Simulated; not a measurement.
## Geometry relaxation, with input and output: CH$_{10}$F$_{2}$O$_{2}$Si$_{2}$ (part 4 of 5)

Continued. System: CH$_{10}$F$_{2}$O$_{2}$Si$_{2}$. Method: RKS PBE0-D4/def2-TZVP. The geometry is a transition state displaced along its imaginary mode. The reaction was set up to form Si1–O7, H6–O9 and Si2–H8 and to break Si1–Si2, H6–O7 and H8–O9 (atoms counted from 1 in the order of the input); sticks are drawn by distance alone.

Geometry of the input (Å):
```
Si -0.4893  0.5703  0.1016
Si 1.5744  -0.4464  -1.2489
F  -1.9752  0.3067  -0.4342
F  -0.0386  1.6040  -1.1200
C  -0.3094  1.8033  1.4714
H  -0.8191  -2.0136  0.0194
O  -0.2909  -0.8253  1.0728
H  0.0889  -1.0560  -1.1004
O  -0.8826  -2.2908  -0.8621
H  2.2559  -1.7366  -1.0368
H  2.2341  0.5118  -0.2814
H  1.7788  0.0795  -2.6148
H  -0.8743  1.4864  2.3536
H  -0.6546  2.7886  1.1609
H  0.7406  1.8867  1.7678
H  -0.6321  -0.7286  1.9605
H  -1.7067  -1.9403  -1.2093
```

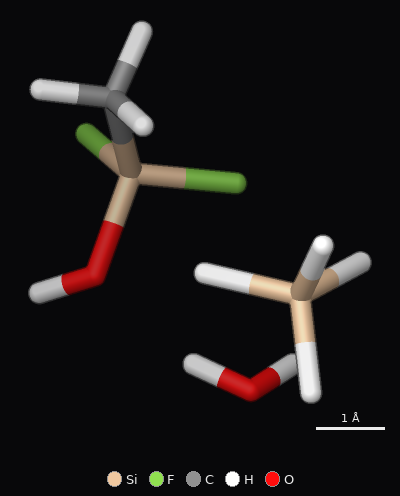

The geometry at step 77 of the log (stick view, seen at a tilt).

Trajectory as extended XYZ, continued
```
17
Properties=species:S:1:pos:R:3:forces:R:3 step=56 energy=-26476.43495
Si   -1.4798    1.0478    0.6328    0.0082   0.0143  -0.0060
Si    2.0678   -0.7943   -1.5318    0.0077   0.0066   0.0020
F    -2.8828    1.6896    1.0086    0.0124  -0.0059   0.0007
F    -1.3437    1.0835   -0.9415    0.0002  -0.0039   0.0215
C    -0.1277    1.9937    1.4303   -0.0135  -0.0053  -0.0105
H    -0.6807   -1.9365   -0.0639    0.0269  -0.0374  -0.0327
O    -1.5278   -0.5416    1.0100    0.0040   0.0083   0.0018
H     0.9782   -0.6877   -2.5318    0.0044  -0.0010   0.0058
O    -0.1945   -2.5667   -0.6139   -0.0769   0.0313  -0.0476
H     2.6110   -2.1694   -1.4571   -0.0029   0.0001  -0.0008
H     1.6075   -0.3315   -0.1983    0.0000  -0.0016  -0.0047
H     3.1663    0.1207   -1.9593   -0.0083  -0.0049   0.0015
H    -0.2329    1.9801    2.5177   -0.0005   0.0010  -0.0077
H    -0.1420    3.0347    1.0997   -0.0011  -0.0097   0.0034
H     0.8407    1.5608    1.1723   -0.0061   0.0010  -0.0009
H    -1.9324   -0.8161    1.8340   -0.0029  -0.0011  -0.0020
H    -0.7271   -2.6673   -1.4078    0.0484   0.0082   0.0760
17
Properties=species:S:1:pos:R:3:forces:R:3 step=58 energy=-26476.43560
Si   -1.4789    1.0295    0.6431   -0.0068  -0.0121  -0.0061
Si    2.0782   -0.7978   -1.5104   -0.0062  -0.0031  -0.0071
F    -2.8847    1.6582    1.0304    0.0073  -0.0039   0.0008
F    -1.3657    1.0446   -0.9334   -0.0016  -0.0044   0.0127
C    -0.1286    2.0036    1.4058   -0.0077  -0.0008  -0.0025
H    -0.6885   -1.9417   -0.0747    0.0031  -0.0019  -0.0022
O    -1.5011   -0.5552    1.0431    0.0035   0.0209   0.0010
H     1.0023   -0.6647   -2.5219    0.0075   0.0011   0.0039
O    -0.2224   -2.5499   -0.6634   -0.0225   0.0019  -0.0210
H     2.6046   -2.1801   -1.4471   -0.0014   0.0035  -0.0017
H     1.6061   -0.3484   -0.1766   -0.0004   0.0007   0.0004
H     3.1910    0.1111   -1.9119    0.0005  -0.0023   0.0033
H    -0.2170    2.0028    2.4946    0.0033   0.0023  -0.0036
H    -0.1627    3.0397    1.0617    0.0018  -0.0058   0.0027
H     0.8409    1.5796    1.1378    0.0012   0.0026   0.0012
H    -1.9008   -0.8249    1.8712   -0.0017   0.0002  -0.0050
H    -0.7725   -2.6066   -1.4483    0.0201   0.0012   0.0232
17
Properties=species:S:1:pos:R:3:forces:R:3 step=61 energy=-26476.43612
Si   -1.4808    1.0064    0.6574   -0.0065  -0.0404  -0.0017
Si    2.0906   -0.8043   -1.4867   -0.0031  -0.0014  -0.0100
F    -2.8891    1.6185    1.0620    0.0089  -0.0017   0.0002
F    -1.3994    0.9948   -0.9215   -0.0023  -0.0047   0.0216
C    -0.1311    2.0159    1.3740   -0.0087   0.0030   0.0008
H    -0.6993   -1.9453   -0.0865    0.0226  -0.0335  -0.0418
O    -1.4693   -0.5717    1.0863    0.0068   0.0492  -0.0114
H     1.0390   -0.6275   -2.5173    0.0106  -0.0003   0.0093
O    -0.2549   -2.5290   -0.7170   -0.0598   0.0313  -0.0152
H     2.5887   -2.1979   -1.4427   -0.0029   0.0082  -0.0009
H     1.5998   -0.3727   -0.1536    0.0012  -0.0005  -0.0020
H     3.2295    0.0910   -1.8453   -0.0050  -0.0068   0.0035
H    -0.1959    2.0323    2.4646    0.0022   0.0028  -0.0110
H    -0.1899    3.0453    1.0130    0.0015  -0.0120   0.0057
H     0.8396    1.6034    1.0925   -0.0009   0.0017   0.0008
H    -1.8629   -0.8355    1.9191   -0.0018   0.0004  -0.0061
H    -0.8144   -2.5240   -1.4982    0.0372   0.0046   0.0582
17
Properties=species:S:1:pos:R:3:forces:R:3 step=64 energy=-26476.43708
Si   -1.4952    0.9761    0.6814   -0.0034  -0.0221  -0.0137
Si    2.1197   -0.8211   -1.4533   -0.0080  -0.0069  -0.0210
F    -2.9024    1.5617    1.1282    0.0201  -0.0034  -0.0010
F    -1.4743    0.9359   -0.8999    0.0004  -0.0013   0.0363
C    -0.1422    2.0304    1.3249   -0.0077  -0.0033  -0.0012
H    -0.7096   -1.9359   -0.1065    0.0170  -0.0215  -0.0274
O    -1.4280   -0.5919    1.1383    0.0046   0.0396  -0.0089
H     1.0966   -0.5693   -2.4973    0.0132   0.0021   0.0092
O    -0.2922   -2.4783   -0.7894   -0.0311   0.0169   0.0141
H     2.5597   -2.2347   -1.4446   -0.0007   0.0113   0.0023
H     1.6190   -0.4088   -0.1177    0.0044   0.0006   0.0018
H     3.3009    0.0370   -1.7632   -0.0068  -0.0054   0.0059
H    -0.1654    2.0684    2.4167   -0.0015   0.0012  -0.0149
H    -0.2374    3.0503    0.9456   -0.0010  -0.0094   0.0050
H     0.8266    1.6335    1.0152   -0.0100  -0.0001   0.0007
H    -1.8097   -0.8557    1.9764   -0.0035  -0.0014  -0.0034
H    -0.8661   -2.3975   -1.5547    0.0139   0.0032   0.0162
17
Properties=species:S:1:pos:R:3:forces:R:3 step=66 energy=-26476.43748
Si   -1.4997    0.9684    0.6875   -0.0062  -0.0141  -0.0088
Si    2.1284   -0.8262   -1.4465   -0.0032   0.0017  -0.0021
F    -2.9052    1.5488    1.1460    0.0143  -0.0022   0.0000
F    -1.4948    0.9208   -0.8936    0.0011  -0.0018   0.0215
C    -0.1458    2.0325    1.3111   -0.0055  -0.0043  -0.0027
H    -0.7121   -1.9368   -0.1066    0.0092  -0.0113  -0.0159
O    -1.4190   -0.5964    1.1511    0.0049   0.0264  -0.0030
H     1.1113   -0.5530   -2.4901    0.0026  -0.0008   0.0009
O    -0.3050   -2.4699   -0.8023   -0.0344   0.0135  -0.0216
H     2.5545   -2.2435   -1.4488   -0.0005   0.0027  -0.0009
H     1.6284   -0.4207   -0.1086    0.0014  -0.0003   0.0023
H     3.3181    0.0236   -1.7443    0.0004  -0.0025   0.0009
H    -0.1584    2.0766    2.4026   -0.0006   0.0008  -0.0064
H    -0.2493    3.0497    0.9271   -0.0006  -0.0032   0.0017
H     0.8215    1.6379    0.9940   -0.0046  -0.0002   0.0002
H    -1.8000   -0.8606    1.9894   -0.0045  -0.0019  -0.0025
H    -0.8727   -2.3515   -1.5680    0.0260  -0.0025   0.0362
17
Properties=species:S:1:pos:R:3:forces:R:3 step=69 energy=-26476.43821
Si   -1.5093    0.9413    0.7035   -0.0001   0.0026  -0.0056
Si    2.1498   -0.8361   -1.4219    0.0053   0.0006  -0.0192
F    -2.9105    1.5103    1.1884    0.0141  -0.0035  -0.0028
F    -1.5447    0.8644   -0.8767    0.0010  -0.0014   0.0229
C    -0.1537    2.0358    1.2693   -0.0108  -0.0036   0.0002
H    -0.7097   -1.9389   -0.1082    0.0136  -0.0377  -0.0674
O    -1.3928   -0.6121    1.1944    0.0114   0.0164   0.0001
H     1.1478   -0.5049   -2.4651    0.0125  -0.0055   0.0163
O    -0.3405   -2.4357   -0.8513   -0.0769   0.0602  -0.0333
H     2.5356   -2.2651   -1.4605   -0.0059   0.0167   0.0008
H     1.6516   -0.4517   -0.0767    0.0000  -0.0034  -0.0021
H     3.3654   -0.0121   -1.6897   -0.0118  -0.0100   0.0049
H    -0.1389    2.1022    2.3599   -0.0015  -0.0001  -0.0171
H    -0.2800    3.0434    0.8670   -0.0002  -0.0108   0.0047
H     0.8102    1.6464    0.9358   -0.0055   0.0002   0.0009
H    -1.7776   -0.8742    2.0315   -0.0065  -0.0014  -0.0032
H    -0.9028   -2.2133   -1.5996    0.0612  -0.0194   0.0999
17
Properties=species:S:1:pos:R:3:forces:R:3 step=71 energy=-26476.43926
Si   -1.5128    0.9180    0.7131   -0.0017  -0.0200  -0.0086
Si    2.1633   -0.8373   -1.4073    0.0058  -0.0014  -0.0024
F    -2.9115    1.4856    1.2065    0.0082  -0.0014  -0.0010
F    -1.5693    0.8129   -0.8655   -0.0014   0.0003   0.0248
C    -0.1571    2.0308    1.2389   -0.0103  -0.0064  -0.0046
H    -0.7219   -1.9369   -0.1096    0.0205  -0.0243  -0.0329
O    -1.3787   -0.6257    1.2307    0.0082   0.0326  -0.0020
H     1.1720   -0.4635   -2.4448   -0.0008   0.0001   0.0040
O    -0.3585   -2.3929   -0.8804   -0.0273   0.0259   0.0248
H     2.5180   -2.2723   -1.4735   -0.0026   0.0008  -0.0006
H     1.6729   -0.4684   -0.0553   -0.0062  -0.0023   0.0021
H     3.3966   -0.0357   -1.6558    0.0047   0.0012  -0.0023
H    -0.1281    2.1175    2.3274    0.0007   0.0010  -0.0033
H    -0.2955    3.0296    0.8195    0.0005  -0.0026   0.0012
H     0.8043    1.6407    0.8995   -0.0008  -0.0003   0.0004
H    -1.7720   -0.8805    2.0661   -0.0061  -0.0009  -0.0059
H    -0.9217   -2.1223   -1.6093    0.0086  -0.0024   0.0064
17
Properties=species:S:1:pos:R:3:forces:R:3 step=74 energy=-26476.43961
Si   -1.5127    0.9155    0.7157    0.0013  -0.0131  -0.0051
Si    2.1656   -0.8382   -1.4052    0.0036   0.0001   0.0002
F    -2.9109    1.4811    1.2117   -0.0020  -0.0005   0.0023
F    -1.5741    0.8057   -0.8621   -0.0015   0.0030   0.0060
C    -0.1579    2.0321    1.2339   -0.0014  -0.0021  -0.0025
H    -0.7191   -1.9407   -0.1094    0.0089  -0.0094  -0.0153
O    -1.3720   -0.6253    1.2381    0.0068   0.0137   0.0066
H     1.1750   -0.4566   -2.4405   -0.0006   0.0005   0.0016
O    -0.3617   -2.3908   -0.8856   -0.0134   0.0115   0.0088
H     2.5153   -2.2741   -1.4783   -0.0011   0.0001  -0.0008
H     1.6745   -0.4747   -0.0518   -0.0017  -0.0015   0.0007
H     3.4014   -0.0391   -1.6501    0.0014  -0.0003  -0.0003
H    -0.1265    2.1224    2.3220    0.0001   0.0006  -0.0011
H    -0.2982    3.0293    0.8118    0.0003  -0.0009  -0.0011
H     0.8032    1.6418    0.8940    0.0007   0.0005  -0.0008
H    -1.7785   -0.8826    2.0665   -0.0061  -0.0022  -0.0047
H    -0.9232   -2.1061   -1.6105    0.0048  -0.0001   0.0057
17
Properties=species:S:1:pos:R:3:forces:R:3 step=77 energy=-26476.44191
Si   -1.5183    0.8814    0.7393    0.0313  -0.0035  -0.0225
Si    2.1927   -0.8463   -1.3788   -0.0118  -0.0076  -0.0048
F    -2.9104    1.4320    1.2680   -0.0123  -0.0062   0.0067
F    -1.6341    0.7310   -0.8336   -0.0074   0.0185  -0.0040
C    -0.1643    2.0325    1.1763    0.0008   0.0027   0.0113
H    -0.7111   -1.9407   -0.1086    0.0159  -0.0163  -0.0590
O    -1.3241   -0.6377    1.3058   -0.0467  -0.0029   0.0894
H     1.2137   -0.3804   -2.3929    0.0206  -0.0060   0.0166
O    -0.3920   -2.3301   -0.9334   -0.0879   0.0592  -0.0419
H     2.4893   -2.2903   -1.5207   -0.0034   0.0260   0.0003
H     1.7117   -0.5300   -0.0089    0.0086  -0.0017  -0.0123
H     3.4565   -0.0800   -1.5880   -0.0122  -0.0091   0.0018
H    -0.1022    2.1590    2.2599   -0.0024  -0.0014  -0.0195
H    -0.3279    3.0133    0.7245   -0.0015  -0.0118   0.0010
H     0.7915    1.6412    0.8226   -0.0002  -0.0003  -0.0031
H    -1.8173   -0.9081    2.0833    0.0345   0.0024  -0.0635
H    -0.9538   -1.9469   -1.6147    0.0740  -0.0419   0.1035
17
Properties=species:S:1:pos:R:3:forces:R:3 step=79 energy=-26476.44311
Si   -1.5272    0.8646    0.7535    0.0320  -0.0090  -0.0093
Si    2.2128   -0.8523   -1.3620   -0.0207  -0.0016   0.0046
F    -2.9099    1.4057    1.3177    0.0014  -0.0064  -0.0021
F    -1.6901    0.7025   -0.8149   -0.0127   0.0174  -0.0111
C    -0.1670    2.0274    1.1357   -0.0007  -0.0068   0.0138
H    -0.7083   -1.9447   -0.0997    0.0536  -0.0363  -0.1203
O    -1.3023   -0.6440    1.3383   -0.0970  -0.0035   0.1413
H     1.2363   -0.3353   -2.3540    0.0246  -0.0070   0.0132
O    -0.4045   -2.2911   -0.9507   -0.2007   0.1634  -0.0666
H     2.4767   -2.2974   -1.5494   -0.0008   0.0295   0.0006
H     1.7440   -0.5663    0.0190    0.0128  -0.0036  -0.0127
H     3.4901   -0.1045   -1.5553   -0.0134  -0.0137  -0.0020
H    -0.0784    2.1726    2.2151   -0.0020  -0.0022  -0.0235
H    -0.3455    2.9990    0.6701   -0.0014  -0.0077   0.0006
H     0.7812    1.6329    0.7649   -0.0050  -0.0004  -0.0009
H    -1.8517   -0.9317    2.0725    0.0769   0.0132  -0.1065
H    -0.9560   -1.8376   -1.6007    0.1531  -0.1254   0.1810
17
Properties=species:S:1:pos:R:3:forces:R:3 step=82 energy=-26476.44668
Si   -1.5503    0.8517    0.7714   -0.0048  -0.0256  -0.0150
Si    2.2337   -0.8471   -1.3501    0.0165  -0.0128  -0.0094
F    -2.9135    1.4092    1.3692    0.0365  -0.0089  -0.0250
F    -1.7646    0.6792   -0.7931   -0.0053   0.0117   0.0663
C    -0.1637    2.0031    1.0924   -0.0218  -0.0296  -0.0100
H    -0.6735   -1.9146   -0.0858    0.0335  -0.0578  -0.0771
O    -1.3209   -0.6486    1.3793   -0.0909   0.0322   0.1102
H     1.2657   -0.2721   -2.3167   -0.0076  -0.0030   0.0111
O    -0.3986   -2.2477   -0.9510    0.0031   0.0297   0.1521
H     2.4601   -2.2899   -1.5857   -0.0063   0.0015  -0.0022
H     1.7937   -0.5913    0.0448   -0.0085   0.0016   0.0032
H     3.5276   -0.1307   -1.5380    0.0131   0.0103  -0.0006
H    -0.0412    2.1688    2.1651   -0.0003  -0.0045  -0.0152
H    -0.3459    2.9662    0.6108   -0.0004  -0.0082   0.0051
H     0.7679    1.5901    0.6996   -0.0127   0.0001   0.0088
H    -1.9265   -0.9608    2.0580    0.0993   0.0355  -0.1307
H    -0.9500   -1.7657   -1.5702   -0.0434   0.0280  -0.0716
17
Properties=species:S:1:pos:R:3:forces:R:3 step=84 energy=-26476.44948
Si   -1.5774    0.8453    0.7893   -0.0143  -0.0138  -0.0466
Si    2.2699   -0.8432   -1.3384   -0.0091  -0.0119  -0.0160
F    -2.9166    1.4174    1.4286    0.0656  -0.0140  -0.0482
F    -1.8513    0.6668   -0.7679   -0.0031   0.0191   0.1246
C    -0.1643    1.9810    1.0494   -0.0306  -0.0506  -0.0012
H    -0.6649   -1.8971   -0.0712    0.0214  -0.0247  -0.0158
O    -1.3367   -0.6479    1.4106   -0.1783  -0.0110   0.1706
H     1.2963   -0.2147   -2.2674    0.0145  -0.0086   0.0209
O    -0.3870   -2.1941   -0.9468    0.0271  -0.0147   0.1010
H     2.4569   -2.2832   -1.6266   -0.0057   0.0195   0.0019
H     1.8573   -0.6239    0.0718    0.0001  -0.0017  -0.0062
H     3.5770   -0.1499   -1.5258    0.0053   0.0034  -0.0002
H    -0.0053    2.1610    2.1153   -0.0031  -0.0093  -0.0348
H    -0.3485    2.9387    0.5577    0.0005  -0.0077   0.0065
H     0.7484    1.5480    0.6328   -0.0286   0.0057   0.0180
H    -1.9889   -0.9851    2.0356    0.1865   0.0803  -0.1932
H    -0.9647   -1.7193   -1.5469   -0.0482   0.0398  -0.0813
17
Properties=species:S:1:pos:R:3:forces:R:3 step=87 energy=-26476.45669
Si   -1.6786    0.8386    0.8360   -0.1080   0.1358  -0.0866
Si    2.3757   -0.8216   -1.3094   -0.0164  -0.0389  -0.0301
F    -2.9160    1.4994    1.5920    0.1526  -0.0706  -0.1180
F    -2.1421    0.6451   -0.6785    0.0537   0.0336   0.2043
C    -0.1745    1.8814    0.9175   -0.0125  -0.0973   0.0207
H    -0.6293   -1.8007   -0.0077    0.1053  -0.1284  -0.2326
O    -1.4336   -0.6395    1.4849   -0.1398  -0.0320   0.0931
H     1.3939   -0.0359   -2.1064    0.0408  -0.0353   0.0548
O    -0.3342   -2.0630   -0.8947   -0.2663   0.2612   0.1529
H     2.4415   -2.2335   -1.7600   -0.0125   0.0710   0.0252
H     2.0645   -0.7262    0.1427    0.0026  -0.0021  -0.0612
H     3.7153   -0.1993   -1.5185   -0.0092   0.0021   0.0082
H     0.0962    2.0814    1.9582   -0.0157  -0.0211  -0.0697
H    -0.3353    2.8340    0.4093   -0.0064  -0.0084  -0.0050
H     0.6630    1.3670    0.4359   -0.0647   0.0413   0.0394
H    -2.1619   -1.0273    1.9810    0.1437   0.0198  -0.0869
H    -0.9446   -1.6001   -1.4821    0.1529  -0.1309   0.0914
17
Properties=species:S:1:pos:R:3:forces:R:3 step=90 energy=-26476.46662
Si   -1.7289    0.8277    0.8528    0.0426  -0.0611   0.0682
Si    2.4435   -0.8021   -1.3177   -0.0170  -0.0077  -0.0093
F    -2.9232    1.5641    1.5971    0.0135  -0.0016  -0.0315
F    -2.2331    0.5869   -0.6362   -0.0263   0.0177  -0.0042
C    -0.1877    1.8089    0.8615    0.0060  -0.0150   0.0052
H    -0.6397   -1.7876    0.0369    0.0476  -0.0090  -0.0968
O    -1.5103   -0.6281    1.5634   -0.0467   0.0364  -0.0265
H     1.4726    0.0720   -2.0300    0.0407  -0.0336   0.0262
O    -0.2991   -1.9302   -0.8563   -0.0246   0.0057   0.1313
H     2.4181   -2.1878   -1.8446   -0.0028   0.0525   0.0159
H     2.1852   -0.7713    0.1455    0.0037  -0.0030  -0.0296
H     3.8051   -0.2347   -1.5414   -0.0145  -0.0063  -0.0042
H     0.1251    2.0223    1.8860   -0.0048  -0.0105  -0.0209
H    -0.3314    2.7557    0.3373   -0.0010  -0.0008  -0.0067
H     0.6127    1.2558    0.3637   -0.0304   0.0090   0.0165
H    -2.2576   -1.0303    2.0123    0.0361   0.0127  -0.0163
H    -0.9513   -1.5216   -1.4302   -0.0222   0.0144  -0.0172
17
Properties=species:S:1:pos:R:3:forces:R:3 step=92 energy=-26476.46926
Si   -1.7569    0.8261    0.8597    0.0374  -0.0540   0.0358
Si    2.4822   -0.7941   -1.3214   -0.0317  -0.0039  -0.0220
F    -2.9203    1.5903    1.6245    0.0089  -0.0059  -0.0204
F    -2.3001    0.5929   -0.6174   -0.0177   0.0146   0.0089
C    -0.1955    1.7740    0.8334    0.0074  -0.0150   0.0050
H    -0.6261   -1.7620    0.0711    0.0762  -0.0194  -0.1458
O    -1.5516   -0.6321    1.5694   -0.0384   0.0435  -0.0156
H     1.5196    0.1106   -2.0048    0.0342  -0.0254   0.0194
O    -0.2820   -1.8713   -0.8267   -0.1104   0.0411   0.1492
H     2.4191   -2.1673   -1.8762    0.0038   0.0419   0.0158
H     2.2372   -0.7892    0.1436    0.0126   0.0004  -0.0167
H     3.8511   -0.2489   -1.5529   -0.0085  -0.0095   0.0023
H     0.1437    1.9834    1.8503   -0.0055  -0.0092  -0.0226
H    -0.3297    2.7222    0.3088   -0.0013  -0.0080  -0.0013
H     0.5810    1.2014    0.3200   -0.0293   0.0113   0.0165
H    -2.3041   -1.0354    2.0081    0.0256   0.0121  -0.0099
H    -0.9678   -1.5006   -1.3894    0.0368  -0.0145   0.0014
17
Properties=species:S:1:pos:R:3:forces:R:3 step=95 energy=-26476.47304
Si   -1.8219    0.8348    0.8876    0.0354   0.0169  -0.0330
Si    2.5695   -0.7757   -1.3360   -0.0123   0.0214  -0.0081
F    -2.9172    1.6520    1.6946   -0.0271   0.0280   0.0182
F    -2.4409    0.6245   -0.5614   -0.0344  -0.0003  -0.0478
C    -0.2208    1.7045    0.7893   -0.0575   0.0126   0.0154
H    -0.6157   -1.7443    0.1018   -0.0174   0.0306  -0.0184
O    -1.6486   -0.6242    1.5937   -0.0046  -0.0981   0.0490
H     1.6292    0.1761   -1.9769   -0.0091   0.0185  -0.0108
O    -0.2421   -1.7624   -0.7868   -0.0155   0.0012  -0.0002
H     2.4212   -2.1313   -1.9081    0.0098  -0.0291  -0.0051
H     2.3619   -0.7828    0.1333    0.0131  -0.0053   0.0076
H     3.9529   -0.2916   -1.6047    0.0079  -0.0058   0.0105
H     0.1627    1.9099    1.7889    0.0207   0.0294   0.0390
H    -0.3233    2.6475    0.2493    0.0070  -0.0024   0.0052
H     0.5015    1.0786    0.2658    0.0478  -0.0321  -0.0527
H    -2.4049   -1.0168    2.0343    0.0132   0.0142  -0.0049
H    -0.9635   -1.4989   -1.3646    0.0228   0.0003   0.0361
```

Timing: the PBE0-D4/def2-TZVP run behind this (17 atoms in its input) took 6.3 min of wall time on one NVIDIA H100 GPU, with 4 threads of AMD EPYC 7R13. Command: `dft run in.yaml --threads 4 --pin off --events-out ev --progress --plain --max-ram 46080MiB --backend cuda --devices 0, --max-vram 37GiB`. The host and GPU were shared, and the program was a development build.
